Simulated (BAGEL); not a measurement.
# BH2 (SMILES [BH2]) at UHF/3-21G (density fitting with qzvpp-jkfit)

What is the vertical doublet–quartet gap of BH2 at UHF/3-21G (density fitting with qzvpp-jkfit)? 

The calculation is run with BAGEL 1.2.2.

1 further run of the same task is left out (set aside as unsound or not needed).

## (1) Starting point

BH2 has 3 atoms, charge 0, and is taken as a doublet. As SMILES, `[BH2]`. The coordinates come from a GFN2-xTB relaxation.

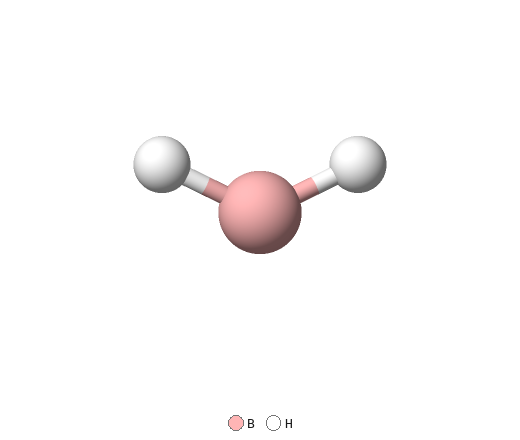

The structure, seen from a chosen angle (boron pink, hydrogen white).

## (2) A single-point energy at UHF/3-21G (density fitting with qzvpp-jkfit)

hf.json

```json
{ "bagel": [

{
  "title": "molecule",
  "basis": "3-21g",
  "df_basis": "qzvpp-jkfit",
  "angstrom": "true",
  "geometry": [
    { "atom": "B", "xyz": [    0.262840,   -0.166230,    0.128640 ] },
    { "atom": "H", "xyz": [    0.280020,    0.985320,    0.260980 ] },
    { "atom": "H", "xyz": [   -0.542860,   -0.819090,   -0.389630 ] }
  ]
},
{
  "title": "uhf",
  "nopen": 1
},
{
  "title": "print",
  "file": "orbitals.molden",
  "orbitals": "true"
}

]}
```

Run with:

```sh
$ BAGEL_NUM_THREADS=1 BAGEL hf.json > hf.out
```

Output:

```text
* using 1 threads per process

  ===============================================================
  ===============================================================

  *** Geometry ***

  { "atom" : "B", "xyz" : [      0.496696,     -0.314129,      0.243094 ] },
  { "atom" : "H", "xyz" : [      0.529161,      1.861985,      0.493181 ] },
  { "atom" : "H", "xyz" : [     -1.025857,     -1.547856,     -0.736294 ] },

  Number of auxiliary basis functions:      111

  Since a DF basis is specified, we compute 2- and 3-index integrals:
    o Being stored without compression. Storage requirement is 0.000 GB

  Number of basis functions:       13
  Number of electrons      :        7

    * METHOD: MOLECULE                             0.02

  *** Open-shell HF ***

  === Nuclear Repulsion ===
     4.8182438468

      * DIIS with orbital gradients will be used.

  === UHF iteration (3-21g) ===
      0        -25.57883136          0.05025947           0.00
      1        -25.59840476          0.01684576           0.00
      2        -25.60091674          0.00688055           0.00
      3        -25.60157118          0.00103425           0.00
      4        -25.60162105          0.00012973           0.00
      5        -25.60162722          0.00004000           0.00
      6        -25.60162864          0.00002008           0.00
      7        -25.60162909          0.00000520           0.00
      8        -25.60162910          0.00000137           0.00
      9        -25.60162910          0.00000026           0.00
     10        -25.60162910          0.00000002           0.00
     11        -25.60162910          0.00000000           0.00
    * SCF iteration converged.

    * S^2 (UHF) is 0.7519

    * Permanent dipole moment:
           (    0.095965,    -0.060720,     0.046966) a.u.

    * METHOD: UHF                                  0.03

    * METHOD: PRINT                                0.00

  ===============================================================
```

Wall time 0.22 s (1 thread of Intel Xeon 6975P-C (Granite Rapids), shared host).

## (3) The quartet at the same level

job.json

```json
{ "bagel" : [

{
  "title" : "molecule",
  "basis" : "3-21g",
  "df_basis" : "qzvpp-jkfit",
  "angstrom" : true,
  "geometry" : [
    { "atom" : "B", "xyz" : [    0.262840,   -0.166230,    0.128640 ] },
    { "atom" : "H", "xyz" : [    0.280020,    0.985320,    0.260980 ] },
    { "atom" : "H", "xyz" : [   -0.542860,   -0.819090,   -0.389630 ] }
  ]
},
{
  "title" : "uhf",
  "nopen" : 3
},
{
  "title" : "print",
  "file" : "orbitals.molden",
  "orbitals" : true
}

]}
```

Run with:

```sh
$ BAGEL_NUM_THREADS=1 BAGEL job.json > job.out
```

Output:

```text
* using 1 threads per process

  ===============================================================
  ===============================================================

  *** Geometry ***

  { "atom" : "B", "xyz" : [      0.496696,     -0.314129,      0.243094 ] },
  { "atom" : "H", "xyz" : [      0.529161,      1.861985,      0.493181 ] },
  { "atom" : "H", "xyz" : [     -1.025857,     -1.547856,     -0.736294 ] },

  Number of auxiliary basis functions:      111

  Since a DF basis is specified, we compute 2- and 3-index integrals:
    o Being stored without compression. Storage requirement is 0.000 GB

  Number of basis functions:       13
  Number of electrons      :        7

    * METHOD: MOLECULE                             0.01

  *** Open-shell HF ***

  === Nuclear Repulsion ===
     4.8182438468

      * DIIS with orbital gradients will be used.

  === UHF iteration (3-21g) ===
      0        -25.36745616          0.05852180           0.00
      1        -25.39848173          0.01932573           0.00
      2        -25.40258006          0.00828024           0.00
      3        -25.40360532          0.00126525           0.00
      4        -25.40363524          0.00014712           0.00
      5        -25.40363636          0.00003021           0.00
      6        -25.40363645          0.00001210           0.00
      7        -25.40363647          0.00000367           0.00
      8        -25.40363647          0.00000117           0.00
      9        -25.40363647          0.00000093           0.00
     10        -25.40363647          0.00000080           0.00
     11        -25.40363647          0.00000040           0.00
     12        -25.40363647          0.00000014           0.00
     13        -25.40363647          0.00000004           0.00
     14        -25.40363647          0.00000002           0.00
     15        -25.40363647          0.00000001           0.00
    * SCF iteration converged.

    * S^2 (UHF) is 3.7572

    * Permanent dipole moment:
           (    0.422798,    -0.267128,     0.206961) a.u.

    * METHOD: UHF                                  0.02

    * METHOD: PRINT                                0.00

  ===============================================================
```

Run time: 0.2 s. Hardware: 1 thread of Intel Xeon 6975P-C (Granite Rapids), shared host.

## (4) What came out

Level: UHF/3-21G (density fitting with qzvpp-jkfit).

| quantity | value |
| --- | --- |
| doublet: total energy | -25.60163 Eh |
| doublet: dipole moment | 0.31 D |
| doublet: ⟨S²⟩ | 0.752 |
| quartet: total energy | -25.40364 Eh |
| quartet: dipole moment | 1.38 D |
| quartet: ⟨S²⟩ | 3.757 |
| vertical energy of the quartet above the doublet | 5.388 eV |

What this shows: At this shape the quartet lies 5.39 eV (124 kcal/mol) above the doublet.
